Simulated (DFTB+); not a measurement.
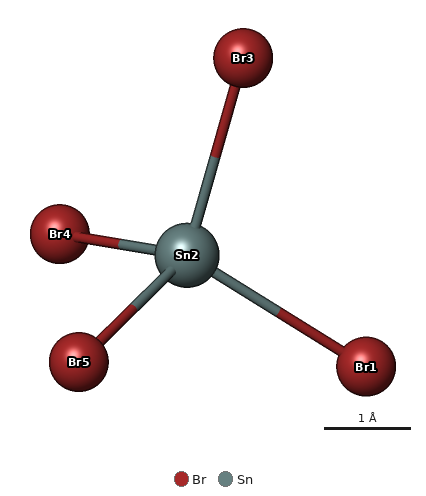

Figure 1. The input geometry (ball-and-stick view, seen at a tilt; atoms are numbered from 1 in the order of the input). Sticks mark near contacts.

# Energy and gradient calculation of SnBr₄

System: SnBr₄, SMILES [Br][Sn]([Br])([Br])[Br].
Method: GFN1-xTB, R-SCC, dispersion built in (DFTB+ 25.1).

The geometry comes from this level: GFN2-xTB.

The input (dftb_in.hsd):
```
Geometry = xyzFormat {
  <<< "geo.xyz"
}
Hamiltonian = xTB {
  Method = "GFN1-xTB"
  Charge = 0
  SCCTolerance = 1e-07
}
Analysis {
  PrintForces = Yes
}
Options {
  WriteResultsTag = Yes
}
ParserOptions {
  ParserVersion = 14
}
```

File geo.xyz:
```
5

Br    -1.160910     0.012930     2.272230
Sn    -0.000940     0.000260     0.000740
Br     2.158970    -1.352070     0.155310
Br    -1.541880    -1.056480    -1.737450
Br     0.544750     2.395350    -0.690830
```

Launch command:
```bash
dftb+ > run.log
```

Log:
```
|  DFTB+ development version (commit: a23bfb2)

Reading input file 'dftb_in.hsd'
Parser version: 14

--------------------------------------------------------------------------------

Processed input in HSD format written to 'dftb_pin.hsd'

Starting initialization...
--------------------------------------------------------------------------------
OpenMP threads:              1
Chosen random seed:          243302612
Current stacksize:           unlimited
Mode:                        Static calculation
Self consistent charges:     Yes
SCC-tolerance:                 0.100000E-06
Max. scc iterations:                    100
Shell resolved Hubbard:      Yes
Spin polarisation:           No
Nr. of up electrons:            16.000000
Nr. of down electrons:          16.000000
Periodic boundaries:         No
Electronic solver:           Relatively robust
Mixer:                       Broyden mixer
Mixing parameter:                  0.200000
Nr. of chrg. vec. in memory:            100
Max. SCC-cycles:                        100
tblite library version:      0.3.0
-> parametrization:          GFN1-xTB
-> repulsion:                Yes
-> dispersion:               Yes
-> halogen bonding:          Yes
-> electrostatics:           Yes
   -> isotropic:             Yes
   -> anisotropic:           No
   -> third-order:           Yes
Electronic temperature:              0.950045E-03 H      0.258520E-01 eV
Initial charges:             Set automatically (system chrg:   0.000E+00)
Included shells:            Br:  s, p, d
                            Sn:  s, p, d
Extra options:
                             Mulliken analysis
                             Force calculation
Force type                   original

--------------------------------------------------------------------------------

***  Geometry step: 0

 iSCC Total electronic   Diff electronic      SCC error
    1   -0.18156522E+02    0.00000000E+00    0.89265285E+00
    2   -0.18179539E+02   -0.18156522E+02    0.56450954E+00
    3   -0.18180697E+02   -0.23017395E-01    0.24566743E+00
    4   -0.18181745E+02   -0.11575072E-02    0.10078428E-01
    5   -0.18181784E+02   -0.10483966E-02    0.89084682E-03
    6   -0.18181784E+02   -0.38375555E-04    0.54029172E-03
    7   -0.18181784E+02   -0.19992464E-06    0.43150745E-04
    8   -0.18181784E+02   -0.25402006E-07    0.52595688E-06
    9   -0.18181784E+02   -0.16806823E-09    0.37313743E-06
   10   -0.18181784E+02   -0.15987212E-12    0.83857589E-07

Total Energy:                      -18.1681080668 H         -494.3794 eV
Extrapolated to 0K:                -18.1681080668 H         -494.3794 eV
Total Mermin free energy:          -18.1681080668 H         -494.3794 eV
Force related energy:              -18.1681080668 H         -494.3794 eV

--------------------------------------------------------------------------------
--------------------------------------------------------------------------------
SCC                                    +       0.01 ( 58.9%)       0.01 ( 76.5%)
--------------------------------------------------------------------------------
Missing                                +       0.00 ( 41.1%)       0.00 ( 23.5%)
Total                                  =       0.01 (100.0%)       0.02 (100.0%)
--------------------------------------------------------------------------------
```

File detailed.out:
```
Fermi distribution function

Calculation with static geometry

********************************************************************************
 iSCC Total electronic   Diff electronic      SCC error
   10   -0.18181784E+02   -0.15987212E-12    0.83857589E-07
********************************************************************************

 Total charge:    -0.00000000

 Atomic gross charges (e)
 Atom           Charge
    1      -0.06720436
    2       0.26996598
    3      -0.06773641
    4      -0.06750820
    5      -0.06751700

Nr. of electrons (up):     32.00000000
Atom populations (up)
 Atom       Population
    1       7.06720436
    2       3.73003402
    3       7.06773641
    4       7.06750820
    5       7.06751700

l-shell populations (up)
 Atom Sh.   l       Population
    1   1   0       1.97742309
    1   2   1       5.10763135
    1   3   2      -0.01785008
    2   1   0       2.00356719
    2   2   1       1.32566566
    2   3   2       0.40080117
    3   1   0       1.97753557
    3   2   1       5.10805426
    3   3   2      -0.01785341
    4   1   0       1.97748704
    4   2   1       5.10787330
    4   3   2      -0.01785214
    5   1   0       1.97748462
    5   2   1       5.10788560
    5   3   2      -0.01785321

Orbital populations (up)
 Atom Sh.   l   m       Population  Label
    1   1   0   0       1.97742309  s
    1   2   1  -1       1.92175894  p_y
    1   2   1   0       1.40011979  p_z
    1   2   1   1       1.78575262  p_x
    1   3   2  -2      -0.00713672  d_xy
    1   3   2  -1      -0.00695683  d_yz
    1   3   2   0      -0.00214488  d_z2
    1   3   2   1      -0.00092767  d_xz
    1   3   2   2      -0.00068399  d_x2-y2
    2   1   0   0       2.00356719  s
    2   2   1  -1       0.44187654  p_y
    2   2   1   0       0.44190978  p_z
    2   2   1   1       0.44187933  p_x
    2   3   2  -2       0.07559279  d_xy
    2   3   2  -1       0.07106799  d_yz
    2   3   2   0       0.09532891  d_z2
    2   3   2   1       0.08321841  d_xz
    2   3   2   2       0.07559308  d_x2-y2
    3   1   0   0       1.97753557  s
    3   2   1  -1       1.73742310  p_y
    3   2   1   0       1.91971281  p_z
    3   2   1   1       1.45091834  p_x
    3   3   2  -2      -0.00310414  d_xy
    3   3   2  -1      -0.00210947  d_yz
    3   3   2   0      -0.00083929  d_z2
    3   3   2   1      -0.00392848  d_xz
    3   3   2   2      -0.00787203  d_x2-y2
    4   1   0   0       1.97748704  s
    4   2   1  -1       1.80912736  p_y
    4   2   1   0       1.61665642  p_z
    4   2   1   1       1.68208953  p_x
    4   3   2  -2      -0.00255918  d_xy
    4   3   2  -1      -0.00663966  d_yz
    4   3   2   0      -0.00376249  d_z2
    4   3   2   1      -0.00175169  d_xz
    4   3   2   2      -0.00313912  d_x2-y2
    5   1   0   0       1.97748462  s
    5   2   1  -1       1.34239390  p_y
    5   2   1   0       1.87364332  p_z
    5   2   1   1       1.89184838  p_x
    5   3   2  -2      -0.00249813  d_xy
    5   3   2  -1      -0.00055667  d_yz
    5   3   2   0      -0.00422217  d_z2
    5   3   2   1      -0.00698109  d_xz
    5   3   2   2      -0.00359516  d_x2-y2

Fermi level:                        -0.4118019406 H          -11.2057 eV
Band energy:                       -17.7234140266 H         -482.2786 eV
TS:                                  0.0000000000 H            0.0000 eV
Band free energy (E-TS):           -17.7234140266 H         -482.2786 eV
Extrapolated E(0K):                -17.7234140266 H         -482.2786 eV
Input / Output electrons (q):     32.0000000000     32.0000000000

Energy H0:                         -18.1854551362 H         -494.8514 eV
Energy SCC:                          0.0036711953 H            0.0999 eV
Total Electronic energy:           -18.1817839408 H         -494.7515 eV
Repulsive energy:                    0.0173567838 H            0.4723 eV
Halogen correction energy:           0.0000000000 H            0.0000 eV
Total energy:                      -18.1681080668 H         -494.3794 eV
Extrapolated to 0:                 -18.1681080668 H         -494.3794 eV
Total Mermin free energy:          -18.1681080668 H         -494.3794 eV
Force related energy:              -18.1681080668 H         -494.3794 eV

Non-constrained calculation

SCC converged

Total Forces
    1      0.004391843828     -0.000045005956     -0.008616262157
    2      0.000369418134     -0.000129903486     -0.000287400152
    3     -0.008621240226      0.005392388148     -0.000605352421
    4      0.006003645239      0.004129296346      0.006798334745
    5     -0.002143666974     -0.009346775052      0.002710679985

Maximal derivative component:        0.934678E-02 au

Dipole moment:   -0.00288614    0.00081623    0.00227611 au
Dipole moment:   -0.00733584    0.00207466    0.00578529 Debye
```

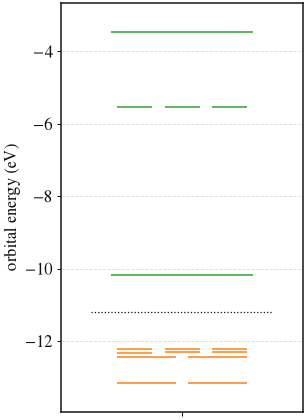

Figure 2. Orbital energies near the frontier; the dotted line parts filled from empty levels, and levels within 0.02 eV of each other stand side by side. Highest filled −12.23 eV, lowest empty −10.18 eV, 2.05 eV apart.

Results in brief:

| quantity | value |
| --- | --- |
| outcome | converged |
| Mermin free energy | −18.168108 hartree |
| basis functions | 45 |
| largest force | 0.524 eV/Å |
| HOMO | −12.23 eV |
| LUMO | −10.18 eV |
| dipole moment | 0.01 D |
| hardware | 1 thread of AMD EPYC (Zen 5), 32 GiB of memory available, shared host |
| peak memory | 0.073 GiB |

Remarks:

Settings noted for this run: scf_conv.

The DFTB+ run behind this (5 atoms in its input) took 0.04 s on one thread of AMD EPYC 9R45 (Zen 5). The machine was shared, so the time is rough.
